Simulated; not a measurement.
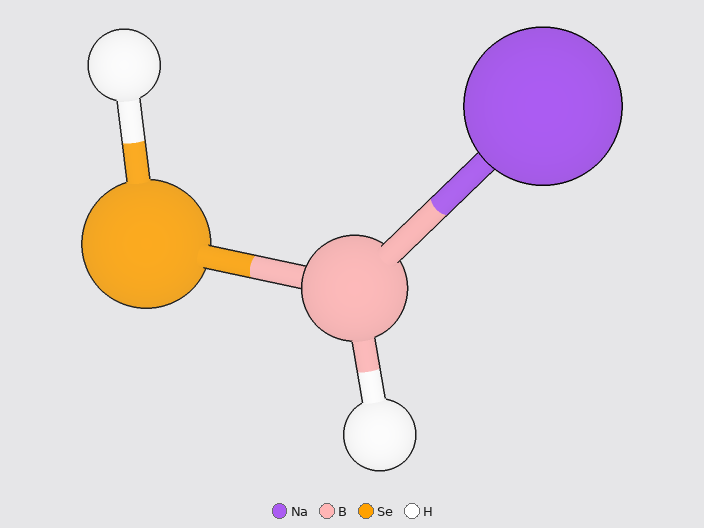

A ball-and-stick model of a molecule. Every bond is drawn as one stick, whatever its order.

Computed geometry: PBE-D4/def2-SVP optimisation. No frequency run is at hand to confirm it as a minimum.

Give the formula.

BH₂NaSe, 5 atoms: 1 boron, 2 hydrogen, 1 sodium and 1 selenium.

Give the symmetry (Schoenflies symbol).

Cs.

How many atoms are distinct by symmetry?

5: 1 Na, 1 B, 1 Se, 1 H, 1 H.

How many bonds of each kind are drawn?

1 B–Na, 1 Se–H, 1 B–Se, 1 B–H. Sticks follow a distance rule.

The calculation behind this (5 atoms in its input) took 17 s of wall time on 2 threads of Arm Neoverse N1. The host was shared, so the time is rough. The program was a development build.
